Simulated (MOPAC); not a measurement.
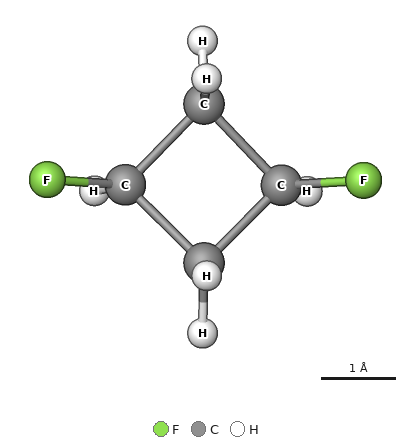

**Figure 1.** The input geometry (ball-and-stick view, seen on its broad side). Bond lengths as drawn: C–C 1.53 Å, C–F 1.37 Å and C–H 1.09 Å.

# Excited-state calculation of C₄H₆F₂ (part 1 of 2)

C₄H₆F₂, SMILES FC1CC(F)C1, computed with PM7-HH, closed shell, dispersion built in (MOPAC 23.2.5).

The geometry comes from this level: PBE0-D4/def2-TZVP.

Log:
```
MOPAC v23.2.5
PM7-HH CALCULATION RESULTS

 *  PM7        - The PM7 Hamiltonian to be used
 *  SINGLET    - SPIN STATE DEFINED AS A SINGLET
 *  C.I.=(N,M) - 5 DOUBLY FILLED LEVELS USED IN A C.I. INVOLVING 10 M.O.'S
 *  ROOT       - IN A C.I. CALCULATION, ROOT "2" TO BE OPTIMIZED.
 *  1SCF       - DO 1 SCF AND THEN STOP
 *  PECI       - SINGLE AND PAIRED ELECTRON EXCITATIONS ONLY
 *  THREADS=1  - MULTI-THREADING NOT USED
 *  AUX        - OUTPUT AUXILIARY INFORMATION
 *  MECI       - M.E.C.I. WORKING TO BE PRINTED
PM7-HH MECI 1SCF C.I.=(10,5) ROOT=2 PECI SINGLET THREADS=1 AUX(PRECISION=6)

  ATOM    CHEMICAL      BOND LENGTH      BOND ANGLE     TWIST ANGLE
 NUMBER    SYMBOL       (ANGSTROMS)      (DEGREES)       (DEGREES)
   (I)                     NA:I           NB:NA:I       NC:NB:NA:I       NA    NB    NC
     1       F          0.00000000       0.0000000       0.0000000        0     0     0
     2       C          1.37383100  *    0.0000000       0.0000000        1     0     0
     3       C          1.53019300  *  116.1043500  *    0.0000000        2     1     0
     4       C          1.53017700  *   87.2462100  *  138.1882000  *     3     2     1
     5       F          1.37384500  *  116.1086000  * -138.1948200  *     4     3     2
     6       C          1.53018300  *  116.1066800  * -103.2622900  *     4     5     3
     7       H          1.09259100  *  107.4627300  * -128.3717800  *     2     1     3
     8       H          1.08907100  *  119.3738100  *   99.3714700  *     3     4     5
     9       H          1.09190900  *  110.1803900  * -127.6570100  *     3     8     2
    10       H          1.09261800  *  107.4562600  * -128.3705800  *     4     5     6
    11       H          1.08909500  *  119.3673300  *   25.9477700  *     6     4    10
    12       H          1.09185800  *  110.1806300  * -127.6629300  *     6    11     4

          CARTESIAN COORDINATES

    NO.       ATOM           X           Y           Z

     1         F          0.0000      0.0000      0.0000
     2         C          1.3738      0.0000      0.0000
     3         C          2.0471      1.3741      0.0000
     4         C          3.0378      0.8068      1.0190
     5         F          3.3706      1.6343      2.0640
     6         C          2.0471     -0.3151      1.3376
     7         H          1.7017     -0.6470     -0.8171
     8         H          2.4209      1.7857     -0.9365
     9         H          1.3942      2.0960      0.4947
    10         H          3.9696      0.4527      0.5717
    11         H          2.4211     -1.3209      1.5234
    12         H          1.3942      0.0009      2.1536

           Empirical Formula: C4 H6 F2  =    12 atoms

      MOLECULAR POINT GROUP   :   C2v

 SINGLET STATE CALCULATION

      RHF CALCULATION, NO. OF DOUBLY OCCUPIED LEVELS = 18

 -------------------------------------------------------------------------------
 PM7-HH MECI 1SCF C.I.=(10,5) ROOT=2 PECI SINGLET THREADS=1 AUX(PRECISION=6)

     1SCF WAS SPECIFIED, SO BFGS WAS NOT USED
     SCF FIELD WAS ACHIEVED

                              PM7-HH CALCULATION

          FINAL HEAT OF FORMATION =         85.46978 KCAL/MOL =     357.60554 KJ/MOL

          COSMO AREA              =        118.36 SQUARE ANGSTROMS
          COSMO VOLUME            =        105.23 CUBIC ANGSTROMS

          IONIZATION POTENTIAL    =         12.230701 EV          STATE:   1 SINGLET A2
          HOMO LUMO ENERGIES (EV) =        -12.231  2.526
          NO. OF FILLED LEVELS    =         18
          MOLECULAR WEIGHT        =         92.0882         POINT GROUP:  C2v

          MOLECULAR DIMENSIONS (Angstroms)

            Atom       Atom       Distance
            F     5    F     1     4.27687
            H     8    H    11     3.96259
            H     7    H     9     2.34176

          SCF CALCULATIONS        =          1

          WALL-CLOCK TIME         =      0.281 SECONDS
          COMPUTATION TIME        =      0.279 SECONDS

  ATOM    CHEMICAL      BOND LENGTH      BOND ANGLE     TWIST ANGLE
 NUMBER    SYMBOL       (ANGSTROMS)      (DEGREES)       (DEGREES)
   (I)                     NA:I           NB:NA:I       NC:NB:NA:I       NA    NB    NC
     1       F          0.00000000       0.0000000       0.0000000        0     0     0
     2       C          1.37383100  *    0.0000000       0.0000000        1     0     0
     3       C          1.53019300  *  116.1043500  *    0.0000000        2     1     0
     4       C          1.53017700  *   87.2462100  *  138.1882000  *     3     2     1
     5       F          1.37384500  *  116.1086000  * -138.1948200  *     4     3     2
     6       C          1.53018300  *  116.1066800  * -103.2622900  *     4     5     3
     7       H          1.09259100  *  107.4627300  * -128.3717800  *     2     1     3
     8       H          1.08907100  *  119.3738100  *   99.3714700  *     3     4     5
     9       H          1.09190900  *  110.1803900  * -127.6570100  *     3     8     2
    10       H          1.09261800  *  107.4562600  * -128.3705800  *     4     5     6
    11       H          1.08909500  *  119.3673300  *   25.9477700  *     6     4    10
    12       H          1.09185800  *  110.1806300  * -127.6629300  *     6    11     4

                             CARTESIAN COORDINATES

   1    F        0.000000000     0.000000000     0.000000000
   2    C        1.373831000     0.000000000     0.000000000
   3    C        2.047127165     1.374104396     0.000000000
   4    C        3.037759327     0.806838397     1.018969507
   5    F        3.370571858     1.634283021     2.063967735
   6    C        2.047144192    -0.315055674     1.337552874
   7    H        1.701701562    -0.646980235    -0.817112332
   8    H        2.420917256     1.785698235    -0.936454549
   9    H        1.394154355     2.096002705     0.494726800
  10    H        3.969612610     0.452724128     0.571681413
  11    H        2.421071626    -1.320913319     1.523446905
  12    H        1.394184361     0.000868459     2.153634545

           Empirical Formula: C4 H6 F2  =    12 atoms

      MOLECULAR POINT GROUP   :   C2v

                  EIGENVALUES
 -40.52244 -40.51279 -31.65633 -23.67063 -22.92424 -20.02926 -18.00684 -17.49078
 -16.82082 -16.77499 -16.08352 -15.25109 -15.00970 -14.06062 -13.15876 -12.48553
 -12.39919 -12.23070   2.52575   2.57358   2.74602   2.85173   3.11403   4.19984
   4.77822   5.05844   5.22171   5.46395   5.93730   5.98235

              NET ATOMIC CHARGES AND DIPOLE CONTRIBUTIONS

  ATOM NO.   TYPE          CHARGE      No. of ELECS.   s-Pop       p-Pop
    1          F          -0.170482        7.1705     1.97224     5.19825
    2          C          -0.021119        4.0211     1.19241     2.82871
    3          C          -0.353170        4.3532     1.06552     3.28765
    4          C          -0.021131        4.0211     1.19233     2.82880
    5          F          -0.170535        7.1705     1.97224     5.19830
    6          C          -0.353237        4.3532     1.06553     3.28771
    7          H           0.139281        0.8607     0.86072
    8          H           0.215963        0.7840     0.78404
    9          H           0.189600        0.8104     0.81040
   10          H           0.139279        0.8607     0.86072
   11          H           0.215973        0.7840     0.78403
   12          H           0.189579        0.8104     0.81042
 DIPOLE           X         Y         Z       TOTAL
 POINT-CHG.     1.201    -0.955    -1.207     1.953
 HYBRID        -0.127     0.101     0.127     0.206
 SUM            1.074    -0.854    -1.080     1.746

          ATOMIC ORBITAL ELECTRON POPULATIONS

     Atom    s        px        py        pz
    1  F   1.97224   1.26399   1.96151   1.97274
    2  C   1.19241   0.84078   0.95687   1.03106
    3  C   1.06552   1.23041   0.93993   1.11730
    4  C   1.19233   1.16230   0.83302   0.83348
    5  F   1.97224   1.94242   1.70008   1.55580
    6  C   1.06553   1.23042   1.03206   1.02523
    7  H   0.86072
    8  H   0.78404
    9  H   0.81040
   10  H   0.86072
   11  H   0.78403
   12  H   0.81042

          MULTI-ELECTRON CONFIGURATION INTERACTION CALCULATION

          COMPONENT OF SPIN  =  0.0

           NO OF CONFIGURATIONS CONSIDERED = 76

 CONFIGURATIONS CONSIDERED IN C.I.
 M.O. NUMBER :        14  15  16  17  18  19  20  21  22  23
          ENERGY

              1        1   1   1   1   1   0   0   0   0   0
          0.0000       1   1   1   1   1   0   0   0   0   0

              2        1   1   1   1   1   0   0   0   0   0
          8.2049       1   1   1   1   0   1   0   0   0   0

              3        1   1   1   1   1   0   0   0   0   0
          7.2507       1   1   1   1   0   0   1   0   0   0

              4        1   1   1   1   1   0   0   0   0   0
          7.8881       1   1   1   1   0   0   0   1   0   0

              5        1   1   1   1   1   0   0   0   0   0
          7.6620       1   1   1   1   0   0   0   0   1   0

              6        1   1   1   1   1   0   0   0   0   0
          8.6079       1   1   1   1   0   0   0   0   0   1

              7        1   1   1   1   1   0   0   0   0   0
          8.2295       1   1   1   0   1   1   0   0   0   0

              8        1   1   1   1   1   0   0   0   0   0
          7.7785       1   1   1   0   1   0   1   0   0   0

              9        1   1   1   1   1   0   0   0   0   0
          8.2608       1   1   1   0   1   0   0   1   0   0

             10        1   1   1   1   1   0   0   0   0   0
          7.9512       1   1   1   0   1   0   0   0   1   0

             11        1   1   1   1   1   0   0   0   0   0
          8.6809       1   1   1   0   1   0   0   0   0   1

             12        1   1   1   1   1   0   0   0   0   0
          8.8048       1   1   0   1   1   1   0   0   0   0

             13        1   1   1   1   1   0   0   0   0   0
          8.2518       1   1   0   1   1   0   1   0   0   0

             14        1   1   1   1   1   0   0   0   0   0
          8.5536       1   1   0   1   1   0   0   1   0   0

             15        1   1   1   1   1   0   0   0   0   0
          8.5046       1   1   0   1   1   0   0   0   1   0

             16        1   1   1   1   1   0   0   0   0   0
          9.2432       1   1   0   1   1   0   0   0   0   1

             17        1   1   1   1   1   0   0   0   0   0
          8.8682       1   0   1   1   1   1   0   0   0   0

             18        1   1   1   1   1   0   0   0   0   0
          8.6803       1   0   1   1   1   0   1   0   0   0

             19        1   1   1   1   1   0   0   0   0   0
          8.8877       1   0   1   1   1   0   0   1   0   0

             20        1   1   1   1   1   0   0   0   0   0
          8.9684       1   0   1   1   1   0   0   0   1   0

             21        1   1   1   1   1   0   0   0   0   0
          9.3695       1   0   1   1   1   0   0   0   0   1

             22        1   1   1   1   1   0   0   0   0   0
         10.5952       0   1   1   1   1   1   0   0   0   0

             23        1   1   1   1   1   0   0   0   0   0
          9.6649       0   1   1   1   1   0   1   0   0   0

             24        1   1   1   1   1   0   0   0   0   0
          9.9581       0   1   1   1   1   0   0   1   0   0

             25        1   1   1   1   1   0   0   0   0   0
          9.8591       0   1   1   1   1   0   0   0   1   0

             26        1   1   1   1   1   0   0   0   0   0
         10.9937       0   1   1   1   1   0   0   0   0   1

             27        1   1   1   1   0   1   0   0   0   0
          8.2049       1   1   1   1   1   0   0   0   0   0

             28        1   1   1   1   0   1   0   0   0   0
         17.9012       1   1   1   1   0   1   0   0   0   0

             29        1   1   1   1   0   0   1   0   0   0
          7.2507       1   1   1   1   1   0   0   0   0   0

             30        1   1   1   1   0   0   1   0   0   0
         14.9232       1   1   1   1   0   0   1   0   0   0

             31        1   1   1   1   0   0   0   1   0   0
          7.8881       1   1   1   1   1   0   0   0   0   0

             32        1   1   1   1   0   0   0   1   0   0
         16.1991       1   1   1   1   0   0   0   1   0   0

             33        1   1   1   1   0   0   0   0   1   0
          7.6620       1   1   1   1   1   0   0   0   0   0

             34        1   1   1   1   0   0   0   0   1   0
         15.5111       1   1   1   1   0   0   0   0   1   0

             35        1   1   1   1   0   0   0   0   0   1
          8.6079       1   1   1   1   1   0   0   0   0   0

             36        1   1   1   1   0   0   0   0   0   1
         18.4601       1   1   1   1   0   0   0   0   0   1

             37        1   1   1   0   1   1   0   0   0   0
          8.2295       1   1   1   1   1   0   0   0   0   0

             38        1   1   1   0   1   1   0   0   0   0
         17.1378       1   1   1   0   1   1   0   0   0   0

             39        1   1   1   0   1   0   1   0   0   0
          7.7785       1   1   1   1   1   0   0   0   0   0
```
